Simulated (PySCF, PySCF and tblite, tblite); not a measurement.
# C₆H₁₃BO₂: conformers and averaged spectra, part 4 of 4

PySCF and tblite. Atoms count from 0.

## 10. Boltzmann average: properties at PBE0/pcSseg-1

What the job is given:

```
{"job": {"study": "conf", "smiles": "CCC1=[O+][BH2-]OC[C@H]1C", "search": {"seed": 84, "n_embed": 90, "ff_keep": 18, "window": 3.0, "nmax": 10, "temps": [200, 250, 298.15, 350, 400], "t_ref": 298.15, "order": 0.002}, "level": {"nmr": {"xc": "PBE0", "basis": "pcSseg-1"}}, "kind": "conf"}, "charge": 0, "multiplicity": 1}
C      2.655179     0.326569    -1.123256
C      1.856797    -0.155700     0.080628
C      0.381724     0.107689    -0.048811
O     -0.034617     0.802958    -0.981470
B     -1.492656     1.338282    -1.082381
O     -2.326458     0.714813    -0.074109
C     -1.712617     0.532267     1.149426
C     -0.524405    -0.456102     1.002603
C     -1.057101    -1.819242     0.544137
H      2.330184    -0.187611    -2.023926
H      3.714609     0.135884    -0.973810
H      2.507672     1.392952    -1.271636
H      2.002820    -1.227579     0.239667
H      2.202650     0.348193     0.989101
H     -1.288192     2.512466    -0.920891
H     -1.877014     1.061341    -2.167896
H     -1.330270     1.480980     1.565944
H     -2.450425     0.118154     1.846117
H      0.019190    -0.568797     1.946054
H     -1.681538    -1.679699    -0.335198
H     -0.243188    -2.500959     0.305289
H     -1.662751    -2.257473     1.333570
```

The program printed:

```text
conformer  sym    E(xTB)   E(DFT)   G(298.15 K)  weight  dipole/D
    1     C1      0.000    0.000    0.000   0.8146    6.575
    2     C1      0.115    1.066    1.339   0.0850    6.753
    3     C1      0.362    1.080    1.299   0.0910    6.845
    4     C1      0.842    2.262    2.814   0.0071    7.041
    5     C1      1.388    3.152    3.440   0.0024    6.905

mean shielding (ppm) by class
class atoms           200 K      250 K   298.15 K      350 K      400 K
  0 C  0            177.946    177.836    177.724    177.606    177.499
  1 C  1            145.722    145.795    145.867    145.942    146.011
  2 C  2            -47.524    -47.514    -47.508    -47.502    -47.497
  3 O  3           -154.338   -154.512   -154.686   -154.869   -155.034
  4 B  4             98.547     98.554     98.561     98.569     98.578
  5 O  5            282.827    282.312    281.808    281.285    280.811
  6 C  6             122.15    122.032    121.918    121.801    121.697
  7 C  7            137.895    137.929    137.964      138.0    138.032
  8 C  8            167.914    168.119    168.319    168.523    168.705
  9 H  9,10,11       30.459     30.458     30.457     30.455     30.454
 10 H  12             28.83     28.848     28.864      28.88     28.893
 11 H  13            29.199      29.19     29.182     29.173     29.166
 12 H  14            27.961     27.959     27.957     27.956     27.954
 13 H  15            27.834     27.838     27.842     27.846     27.849
 14 H  16            27.824     27.813     27.802      27.79      27.78
 15 H  17             27.76      27.77      27.78      27.79     27.799
 16 H  18            29.221     29.216     29.211     29.207     29.203
 17 H  19,20,21      30.181     30.192     30.201     30.211      30.22
```

It took 3.4 min on 1 thread of Arm Neoverse V2, shared host. This counts the runs that the step sums up.

The search (ETKDG and KDG, UFF, GFN2-xTB) embedded 90 structures, kept 5 distinct ones after the force field and 5 after xTB; 5 were carried on (window 3.0 kcal/mol at the search's own energies). Energies: PBE0/pcSseg-1 with D3(BJ).

Conformer by conformer (298 K):

| no. | group | mirror pair | ΔE xTB | ΔE DFT | ΔG | weight (%) | μ (D) | C0–C1–C2–O3 (°) | A, B, C (GHz) |
| --- | --- | --- | --- | --- | --- | --- | --- | --- | --- |
| 1 | C1 | no | 0.00 | 0.00 | 0.00 | 81.5 | 6.58 | -9 | 2.61, 1.28, 1.00 |
| 2 | C1 | no | 0.12 | 1.07 | 1.34 | 8.5 | 6.75 | 93 | 2.43, 1.31, 1.08 |
| 3 | C1 | no | 0.36 | 1.08 | 1.30 | 9.1 | 6.84 | 6 | 2.27, 1.42, 0.92 |
| 4 | C1 | no | 0.84 | 2.26 | 2.81 | 0.7 | 7.04 | 105 | 2.45, 1.34, 0.96 |
| 5 | C1 | no | 1.39 | 3.15 | 3.44 | 0.2 | 6.91 | -79 | 2.31, 1.41, 1.01 |

Energies in kcal/mol. ΔG holds xTB vibrations and rotation, symmetry numbers and mirror pairs.

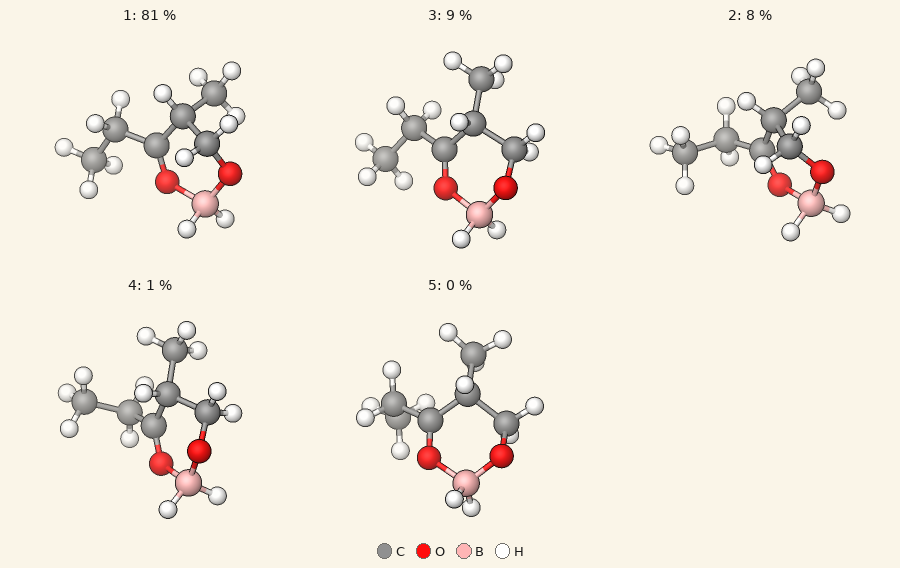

Conformers, most populated first.

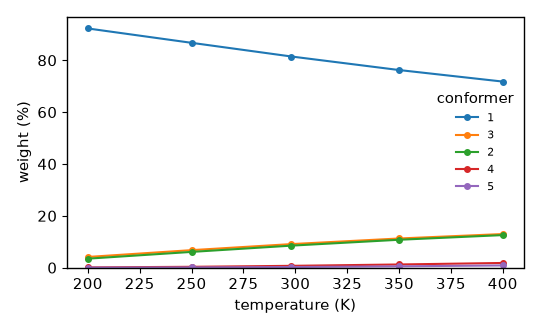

Weights against temperature.

Other ways of weighting, at the same temperature:

| scheme | 1 | 3 | 2 | 4 | 5 | mean μ (D) |
| --- | --- | --- | --- | --- | --- | --- |
| DFT free energy | 81 | 9 | 8 | 1 | 0 | 6.62 |
| DFT energy, symmetry counted | 74 | 12 | 12 | 2 | 0 | 6.64 |
| DFT energy alone | 74 | 12 | 12 | 2 | 0 | 6.64 |
| xTB energy, symmetry counted | 37 | 20 | 30 | 9 | 4 | 6.74 |
| xTB free energy | 49 | 18 | 25 | 5 | 3 | 6.70 |
| lowest conformer only | 100 | 0 | 0 | 0 | 0 | 6.58 |
| equal weights | 20 | 20 | 20 | 20 | 20 | 6.82 |
| conformers found from three starts alone | 0 | 52 | 48 | 0 | 0 | 6.80 |

Shifts against references run at the same level (¹H TMS 31.72, ¹⁷O H2O 336.1, ¹¹B BF3·OEt2 100.1, ¹³C TMS 186.9 ppm of shielding), by class of atoms, at 298 K:

| atoms | environment | no. 1 | no. 3 | no. 2 | average |
| --- | --- | --- | --- | --- | --- |
| C2 | ketone carbonyl carbon | 234.5 | 233.0 | 235.6 | 234.4 |
| C6 | sp3 CH2 bonded to O | 64.6 | 68.1 | 65.3 | 65.0 |
| C7 | sp3 CH α to a carbonyl | 49.1 | 50.1 | 46.9 | 49.0 |
| C1 | sp3 CH2 α to a carbonyl | 41.3 | 39.0 | 41.1 | 41.1 |
| C8 | methyl carbon | 19.3 | 13.1 | 18.5 | 18.6 |
| C0 | methyl carbon | 8.8 | 9.1 | 12.3 | 9.2 |
| H17 | hydrogen on an sp3 CH2 bonded to O | 3.97 | 3.58 | 4.02 | 3.94 |
| H16 | hydrogen on an sp3 CH2 bonded to O | 3.88 | 4.29 | 3.84 | 3.91 |
| H15 | hydrogen on a boron bonded to 2 O, in a 6-membered ring | 3.89 | 3.79 | 3.84 | 3.88 |
| H14 | hydrogen on a boron bonded to 2 O, in a 6-membered ring | 3.75 | 3.86 | 3.71 | 3.76 |
| H12 | hydrogen on an sp3 CH2 α to a carbonyl | 2.91 | 2.66 | 2.53 | 2.85 |
| H13 | hydrogen on an sp3 CH2 α to a carbonyl | 2.51 | 2.72 | 2.59 | 2.54 |
| H18 | hydrogen on an sp3 CH α to a carbonyl | 2.49 | 2.49 | 2.66 | 2.51 |
| H19, H20, H21 | hydrogen on a methyl carbon | 1.55 | 1.19 | 1.56 | 1.52 |
| H9, H10, H11 | hydrogen on a methyl carbon | 1.26 | 1.25 | 1.30 | 1.26 |
| O3 | donor oxygen of a Lewis adduct | 490.2 | 493.9 | 492.1 | 490.8 |
| O5 | oxygen bonded to C, B, in a 6-membered ring | 52.5 | 70.7 | 51.8 | 54.3 |
| B4 | boron bonded to 2 O, 2 H, in a 6-membered ring | 1.5 | 1.7 | 1.2 | 1.5 |

Effective distances for nuclear Overhauser effects, ⟨r⁻⁶⟩^(−1/6) over all pairs of two classes (Å): H12···H13 1.76; H16···H17 1.79; H14···H15 2.00; H16···H18 2.48; H13···H18 2.58; H17···H18 2.59; H9···H13 2.61; H18···H19 2.61.

## 11. What came out

This closing draws on all 4 parts.

| quantity | value |
| --- | --- |
| conformers | 5; the first in weight is no. 1 (C1), 81 % at 298 K |
| root-mean-square dipole | 6.62 D |
| averaged ¹³C shifts (PBE0/pcSseg-1) | 234.4, 65.0, 49.0, 41.1, 18.6, 9.2 ppm |
| averaged ¹H shifts (PBE0/pcSseg-1) | 3.94, 3.91, 3.88, 3.76, 2.85, 2.54, 2.51, 1.52, 1.26 ppm |

**Reading.** Conformer 1 leads with 81 % at 298 K, and its share goes from 92 % at 200 K to 72 % at 400 K. Among conformers over 5 %, C8 differs by 6.2 ppm, while the average moves by 0.8 ppm from 200 to 400 K.
